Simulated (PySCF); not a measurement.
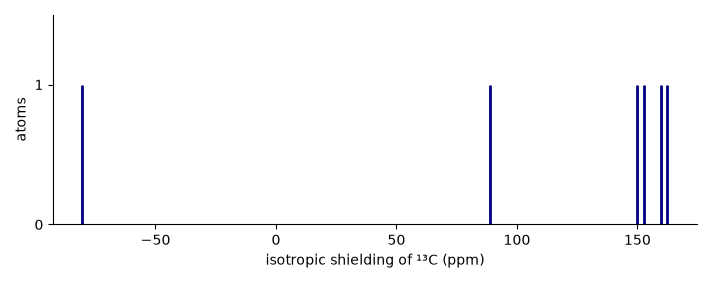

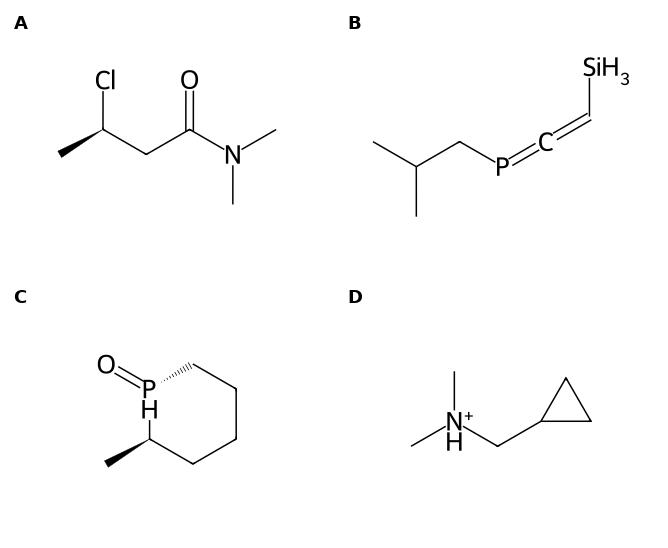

The sticks are computed shieldings of one of the molecules, for one fixed geometry (GFN2-xTB) with near-equal lines merged to their mean. Low shielding means a high chemical shift. Method: GIAO PBE0/pcSseg-1 NMR shielding, non-relativistic, gas phase (PySCF 2.14.0).

> Which molecule gives this pattern?

B, `CC(C)CP=C=C[SiH3]`. Its 6 C atoms give lines at −80.3, 88.7, 150.0, 152.7, 159.7, 162.4 ppm.

The geometry is semi-empirical. Around P, Si such bond lengths and angles can be off by a tenth of an ångström or more and by several degrees, and values that hang on the shape move with them.

Timing: 4 timed runs behind this (PBE0/pcSseg-1 NMR shielding; inputs of 21 atoms) took 37 to 43 s of wall time each, on one thread of Arm Neoverse V1 or Arm Neoverse V2. The hosts were shared with other jobs.
